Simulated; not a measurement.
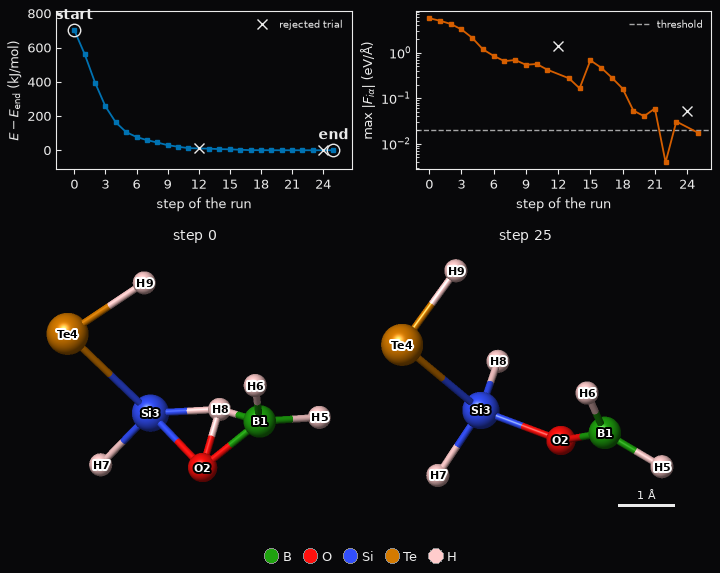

First and last geometry of a relaxation of BSiH$_{5}$TeO, with the history of the run. The picture is a ball-and-stick view, seen from a free direction.

The run was meant to prepare an end point of a later path (hydrogen shift) calculation, from a guessed geometry; whether the relaxed structure still is that end point isn't judged here.

Theory: RKS BHLYP-D4/def2-SVP.

Input
```yaml
crystal:
  periodic: [false, false, false]
  atoms:
    - { symbol: B, position_ang: [-0.0483, 0.999, -1.135] }
    - { symbol: O, position_ang: [1.1111, 0.3758, -0.6704] }
    - { symbol: Si, position_ang: [0.5452, -0.9707, 0.2388] }
    - { symbol: Te, position_ang: [-0.1427, -0.2157, 2.4877] }
    - { symbol: H, position_ang: [-0.5566, 0.7459, -2.2128] }
    - { symbol: H, position_ang: [-0.5817, 1.9326, -0.5157] }
    - { symbol: H, position_ang: [1.7344, -1.8913, 0.4485] }
    - { symbol: H, position_ang: [0.01037, -0.07176, -0.6671] }
    - { symbol: H, position_ang: [-1.5179, 0.6643, 1.7946] }
basis:
  gaussian: { orbitals: def2-SVP }
hamiltonian:
  xc: { name: BHLYP }
  dispersion: d4
relax:
  f_tol: 0.02
  max_steps: 50
```

Command:
```bash
dft run input.yaml --threads 2 --pin off --max-ram 3072MiB --backend cpu --events-out ev --progress --plain --runs-dir out
```

> What do the curves and the structures tell?

It converged. After 23 accepted moves (25 points after the start) the energy has fallen by 702.0 kJ/mol. The largest force component goes from 5.7 to 0.018 eV/Å. The line search rejected the trial steps at points 12, 24 of the run, counted from 0. The forces were under the threshold at step 22 (counted from 0), but the run went on from there. The largest move after the best rigid fit is that of H8, 2.08 Å. Largest moves by element: H 2.08 Å, O 0.80 Å, Te 0.47 Å, B 0.44 Å, Si 0.10 Å. Near-neighbour distances that change, for instance: B1–H8 1.170 → 3.650 Å, O2–H8 1.188 → 2.525 Å, B1–Si3 2.474 → 2.830 Å, Te4–H9 1.774 → 1.655 Å. Bonds break: B1–H8 (1.17 → 3.65 Å). Among the angles between lasting bonds that change: O2–Si3–H8 43.3° → 107.2°, B1–O2–Si3 104.6° → 140.8°, H7–Si3–H8 141.9° → 111.8°. Among other motions, groups turn about B1–O2 by about 90°.

Time and hardware: the BHLYP-D4/def2-SVP relaxation behind this (9 atoms in its input) took 65 s (wall time) on 2 threads of Arm Neoverse V2, with a peak memory of 0.22 GiB. The host was shared, and the program was a development build.
